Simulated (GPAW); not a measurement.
# Co2 Os7 Co2 0001: parallel and opposed starts, part 2 of 2

A self-consistent run ends on one state, which hangs on the start. Several orders of Co2 Os7 Co2 0001 are started in GPAW and their energies compared.

GPAW 26.7.0; PBE; plane waves with GPAW's PAW setups, scalar-relativistic.

So far. Step 2 (Start 1: ferro ++++): After 63 cycles the largest moment stands at 1.85 μB.

### 3. Start 2: antiferro ++--

Another pattern of signs weighs the neighbour shells otherwise.

order2.py

```python
import json
import numpy as np
from ase import Atoms
from ase.parallel import paropen, parprint
from gpaw import GPAW

atoms = Atoms(['Co', 'Co', 'Os', 'Os', 'Os', 'Os', 'Os', 'Os', 'Os', 'Co', 'Co'],
    cell=[[2.734, 0.0, 0.0],
         [-1.367, 2.367713, 0.0],
         [0.0, 0.0, 32.283228]],
    scaled_positions=[[0.0, 0.0, 0.185855],
         [0.333333, 0.666667, 0.23897],
         [0.0, 0.0, 0.299024],
         [0.333333, 0.666667, 0.366016],
         [0.0, 0.0, 0.433008],
         [0.333333, 0.666667, 0.5],
         [0.0, 0.0, 0.566992],
         [0.333333, 0.666667, 0.633984],
         [0.0, 0.0, 0.700976],
         [0.333333, 0.666667, 0.76103],
         [0.0, 0.0, 0.814145]],
    pbc=True,
    magmoms=[1.8, 1.8, 0.0, 0.0, 0.0, 0.0, 0.0, 0.0, 0.0, -1.8, -1.8])
atoms.calc = GPAW(mode={'name': 'pw', 'ecut': 450},
    xc='PBE',
    kpts={'size': (20, 20, 1), 'gamma': True},
    occupations={'name': 'fermi-dirac', 'width': 0.05},
    convergence={'density': 1e-05, 'energy': 1e-05},
    maxiter=200,
    mixer={'name': 'pulay', 'beta': 0.03, 'nmaxold': 8, 'weight': 100},
    symmetry={'tolerance': 1e-4},
    txt='order2.txt')
e = atoms.get_potential_energy(force_consistent=True)
res = {'free_energy': e, 'energy_sigma0': atoms.get_potential_energy(), 'fermi_energy': atoms.calc.get_fermi_level()}
res['moments'] = atoms.get_magnetic_moments().tolist()
res['total'] = atoms.get_magnetic_moment()
parprint('site moments (muB):', np.round(res['moments'], 3))
parprint(f"total moment: {res['total']:.3f} muB")
parprint(f'free energy: {e:.6f} eV')
atoms.calc.write('order2.gpw')
with paropen('results.json', 'w') as f:
    json.dump(res, f)
```

Command:

```console
> OMP_NUM_THREADS=1 mpirun -n 4 gpaw python order2.py > order2.log
```

Numbers of over 12 decimals in the logs are rounded to 6 here.

The log of the run:

```text
site moments (muB): [ 1.847  1.383 -0.038 -0.027  0.026 -0.    -0.026  0.027  0.038 -1.383
 -1.847]
total moment: -0.000 muB
free energy: -107.883734 eV

--- order2.txt ---
Input parameters:
  mode=PW(ecut=450),
  convergence={'density': 1e-05, 'energy': 1e-05},
  kpts=MonkhorstPack(size=(20, 20, 1), gamma=True),
  maxiter=200,
  mixer=Pulay(name='pulay', nmaxold=8, beta=0.03, weight=100, sigma=0.015, g_ss=None),
  occupations=Occupations(name='fermi-dirac', width=0.05),
  symmetry=Symmetry(tolerance=0.0001),
  xc=XC(name='PBE')

Diagonalizing LCAO Hamiltonian
Converting LCAO to pw mode

       Co

        Co

       Os

        Os

       Os

        Os

       Os
        Os

       Os
        Co

       Co

Atoms  # Å, Bohr magnetons
|    | symbol |         x |        y |         z |    initial magnetic moments |
|----|--------|-----------|----------|-----------|-----------------------------|
|  0 |     Co |  0.000000 | 0.000000 |  5.999999 | ( 0.0000,  0.0000,  1.8000) |
|  1 |     Co | -0.000001 | 1.578476 |  7.714723 | ( 0.0000,  0.0000,  1.8000) |
|  2 |     Os |  0.000000 | 0.000000 |  9.653460 | ( 0.0000,  0.0000,  0.0000) |
|  3 |     Os | -0.000001 | 1.578476 | 11.816178 | ( 0.0000,  0.0000,  0.0000) |
|  4 |     Os |  0.000000 | 0.000000 | 13.978896 | ( 0.0000,  0.0000,  0.0000) |
|  5 |     Os | -0.000001 | 1.578476 | 16.141614 | ( 0.0000,  0.0000,  0.0000) |
|  6 |     Os |  0.000000 | 0.000000 | 18.304332 | ( 0.0000,  0.0000,  0.0000) |
|  7 |     Os | -0.000001 | 1.578476 | 20.467050 | ( 0.0000,  0.0000,  0.0000) |
|  8 |     Os |  0.000000 | 0.000000 | 22.629768 | ( 0.0000,  0.0000,  0.0000) |
|  9 |     Co | -0.000001 | 1.578476 | 24.568505 | ( 0.0000,  0.0000, -1.8000) |
| 10 |     Co |  0.000000 | 0.000000 | 26.283229 | ( 0.0000,  0.0000, -1.8000) |

Unit cell  # Å
| periodic |         x |        y |         z |   lengths |     angles |
|----------|-----------|----------|-----------|-----------|------------|
|      yes |  2.734000 | 0.000000 |  0.000000 |  2.734000 |  90.000000 |
|      yes | -1.367000 | 2.367713 |  0.000000 |  2.734000 |  90.000000 |
|      yes |  0.000000 | 0.000000 | 32.283228 | 32.283228 | 120.000005 |

Number of symmetries: 6

BZ-sampling:
  Number of BZ points: 400
  Number of IBZ points: 44

  Monkhorst-Pack size: [20, 20, 1]
  Monkhorst-Pack shift: [0.025, 0.025, 0.0]

Plane wave coefficients: 4569
Cutoff: 450.000000 eV

Spin-components: 2 (collinear spins)
Bands:           85
Projectors:      66
Spin-degeneracy: 1
Datatype:        complex128

Parallelization:
  kpt:    4
  domain: 1
  band:   1

Density:
  Valence electrons: 134.0
  Components: 2
  Grid points: [ 14  14 160]
  Charge: 0.0  # |e|

Potential:
  Grid points: [ 14  14 160]

[... setups left out ...]
Reference energy: -3434078.538893  # eV

eigensolver:
  PPCG
  Converge bands: occupied
  niter=2

density mixing:
  Pulay-Mixer
  Linear mixing parameters: 0.03
  Old densities: 8
  Fourier metric: weight=100, sigma=0.015

occupation numbers:
  Fermi-Dirac:
    width: 0.0500  # eV

poisson solver:
  ecut: 3600.000000  # eV

xc functional:
  name: PBE with 2 nearest neighbor stencil

convergence criteria:
- Maximum integral of absolute [dens]ity change: 1e-05 electrons / valence electron
- Maximum [total energy] change in last 3 cyles: 1e-05 eV / valence electron
- Maximum integral of absolute [eigenst]ate change: 4e-08 eV^2 / valence electron
maximum number of iterations: 200

SCF iterations
|iter     |      energy | eigst |  dens |  magmom |
|---------|-------------|-------|-------|---------|
|iter:   1|       0s | -127.705267 | +0.54 |       |  +0.0000|
|iter:   2|      17s | -321.665945 | +1.21 | -0.72 |  -0.0000|
|iter:   3|      34s | -110.503205 | +0.30 | -0.43 |  +0.0000|
|iter:   4|      52s | -109.585032 | -0.28 | -1.10 |  -0.0000|
|iter:   5|      70s | -109.203008 | -0.83 | -1.17 |  +0.0000|
|iter:   6|      88s | -108.098428 | -0.77 | -1.21 |  -0.0000|
|iter:   7|     106s | -108.349901 | -1.36 | -1.30 |  +0.0000|
|iter:   8|     124s | -108.585451 | -1.38 | -1.31 |  -0.0001|
|iter:   9|     141s | -107.920889 | -1.51 | -1.34 |  +0.0024|
|iter:  10|     158s | -108.250010 | -1.53 | -1.45 |  +0.0011|
[... 42 iterations left out ...]
|iter:  53|     846s | -107.849412c| -7.95c| -4.47 |  -0.0000|
|iter:  54|     854s | -107.849412c| -7.80c| -4.51 |  -0.0000|
|iter:  55|     863s | -107.849412c| -7.49c| -4.57 |  -0.0000|
|iter:  56|     871s | -107.849411c| -7.69c| -4.67 |  -0.0000|
|iter:  57|     879s | -107.849411c| -7.87c| -4.74 |  -0.0000|
|iter:  58|     888s | -107.849412c| -8.00c| -4.77 |  -0.0000|
|iter:  59|     896s | -107.849412c| -8.24c| -4.80 |  -0.0000|
|iter:  60|     904s | -107.849412c| -8.33c| -4.85 |  -0.0000|
|iter:  61|     912s | -107.849411c| -8.10c| -4.92 |  -0.0000|
|iter:  62|     921s | -107.849412c| -8.22c| -5.19c|  -0.0000|

Converged in 62 steps
Energy contributions relative to reference atoms: (reference = -3434078.538893)

Energy contributions:
  Kinetic:          63.651630
  Coulomb:         -63.118682
  Zero:             -0.484058
  External:          0.000000
  Xc:             -107.863980
  Entropy:          -0.068645
  Spinorbit:         0.000000
  ----------------------------
  Free energy:    -107.883734
  Extrapolated:   -107.849412

dipole moment: (-42.002808, -37.874177, -0.000070)  # |e|*Ang

Total magnetic moment: (0.000000, 0.000000, -0.000003)

Local magnetic moments
|        x |        y |         z |
|----------|----------|-----------|
| 0.000000 | 0.000000 |  1.847452 |  # Co   0
| 0.000000 | 0.000000 |  1.383116 |  # Co   1
| 0.000000 | 0.000000 | -0.037613 |  # Os   2
| 0.000000 | 0.000000 | -0.027298 |  # Os   3
| 0.000000 | 0.000000 |  0.026468 |  # Os   4
| 0.000000 | 0.000000 | -0.000000 |  # Os   5
| 0.000000 | 0.000000 | -0.026468 |  # Os   6
| 0.000000 | 0.000000 |  0.027297 |  # Os   7
| 0.000000 | 0.000000 |  0.037612 |  # Os   8
| 0.000000 | 0.000000 | -1.383117 |  # Co   9
| 0.000000 | 0.000000 | -1.847451 |  # Co  10

Fermi level: 8.262
Eigenvalues  # (at kpt = [-0.000, -0.000, 0.000])
| band index |      eig [eV] | occ [0-1] |      eig [eV] | occ [0-1] |
|------------|---------------|-----------|---------------|-----------|
|          0 |       -38.424 |     1.000 |       -38.424 |     1.000 |
|        ... |               |           |               |           |
|         66 |         7.402 |     1.000 |         7.402 |     1.000 |
|         67 |         7.402 |     1.000 |         7.402 |     1.000 |
|         68 |         7.737 |     1.000 |         7.737 |     1.000 |
|         69 |         7.755 |     1.000 |         7.755 |     1.000 |
|         70 |         7.755 |     1.000 |         7.755 |     1.000 |
|         71 |         8.054 |     0.985 |         8.054 |     0.985 |
|         72 |         8.192 |     0.802 |         8.192 |     0.802 |
|         73 |         8.192 |     0.802 |         8.192 |     0.802 |
|         74 |         8.668 |     0.000 |         8.668 |     0.000 |
|         75 |         8.668 |     0.000 |         8.668 |     0.000 |
|         76 |         9.046 |     0.000 |         9.046 |     0.000 |
|         77 |         9.046 |     0.000 |         9.046 |     0.000 |
|         78 |         9.280 |     0.000 |         9.290 |     0.000 |
|         79 |         9.309 |     0.000 |         9.309 |     0.000 |
|         80 |         9.309 |     0.000 |         9.309 |     0.000 |
|         81 |         9.609 |     0.000 |         9.672 |     0.000 |
|        ... |               |           |               |           |
|         84 |         9.917 |     0.000 |         9.942 |     0.000 |

No gap
No difference between direct/indirect transitions
```

It took 16 min on 4 MPI ranks of Arm Neoverse V1, shared host; peak memory 1.6 GiB; 63 min of CPU time.

Spin moment in the augmentation sphere by atom:

```
atom  spin moment in the augmentation sphere (μB)
 Co1                                         1.85
 Co2                                         1.38
 Os3                                        -0.04
 Os4                                        -0.03
 Os5                                         0.03
 Os6                                         0.00
 Os7                                        -0.03
 Os8                                         0.03
 Os9                                         0.04
Co10                                        -1.38
Co11                                        -1.85
```

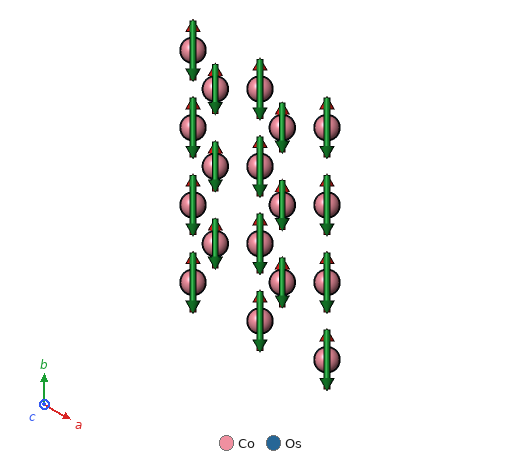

Spin moment in the augmentation sphere as arrows, the longest 1.85 μB. Up and down stand for the sign. Arrows give size and sign along the axis of quantisation, drawn up and down the page. The two directions have two colours. 2×3×1 cells are drawn. Some periodic images of atoms are drawn too.

This step gave:

| Item | Value |
| --- | --- |
| magnetization | 0 μB |
| final state | antiferromagnetic |

It lies 0.408 meV a seeded atom under the first start, and its largest moment is 1.85 μB against 1.85 μB.

### 4. Energies of the orders

These are free energies at a smearing of 0.05 eV, so its entropy term is in the differences. They are divided by the number of seeded atoms, so that cells of unlike size compare.

Orders:

```
         start        final state  typed order kept  energy over the lowest (meV a seeded atom)  largest site moment (μB)  net moment (μB a primitive cell)  mesh matched  CPU time (s)
    ferro ++++      ferromagnetic               yes                                      0.4077                     1.854                              6.24           yes          3815
antiferro ++--  antiferromagnetic               yes                                           0                     1.847                                 0           yes          3807
```

### 5. What came out

* lowest state found: antiferromagnetic (typed antiferro ++--)
* largest site moment: 1.85 μB
* next state: ferromagnetic, 0.408 meV a seeded atom higher

In words: The lowest state found is antiferromagnetic, reached from the start antiferro ++--, with moments up to 1.85 μB. The two lowest states lie so close that the mesh, the functional or spin–orbit coupling could swap them. Only 2 starts are shown; other collinear patterns, canted and longer-period orders are not.

[Logs and program files are shortened in this print: banners, set-up blocks, solver, clock and traceback lines can be left out without a mark of their own.]

[Logs are printed without paths, hosts, clocks, repeated set-up lines and the standing remarks that a program may print on its own settings, such as how far it seeks lower states.]

[Hosts, paths, dates, database ids (printed as entryN), source tags and the programs' standing remarks are cut or masked in the printed files.]

[Where a cell is said to come from a database of computed structures, the database is the Materials Project.]
